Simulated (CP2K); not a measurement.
# 1,3-dithiolane: bond lengths and angles

1,3-dithiolane (C₃H₆S₂), its geometry optimised with PBE in CP2K. Hydrogen atoms carry no label.

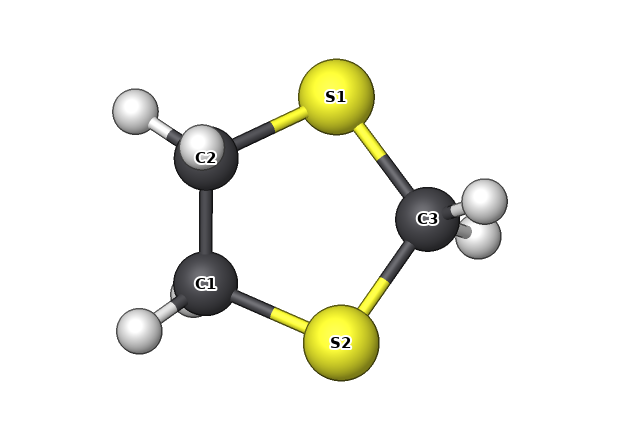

The atoms other than hydrogen don't lie in one plane. Among the bonds without hydrogen the shortest is a C–C bond with 1.523 Å, the longest an S–C bond with 1.831 Å.

```
 bond  length (Å)
C1–C2       1.523
C1–S2       1.820
C2–S1       1.820
S1–C3       1.831
C3–S2       1.831
```

| angle | degrees |
| --- | --- |
| C2–C1–S2 | 107.1 |
| C1–C2–S1 | 107.2 |
| C2–S1–C3 | 96.3 |
| S1–C3–S2 | 110.4 |
| C1–S2–C3 | 96.3 |

Measured cost: 2.6 min on 2 threads of Intel Xeon Platinum 8375C at 2.90GHz (Ice Lake), shared host (CP2K, relaxation, PBE, C3H6S2, 11 atoms, basis TZV2P-MOLOPT).
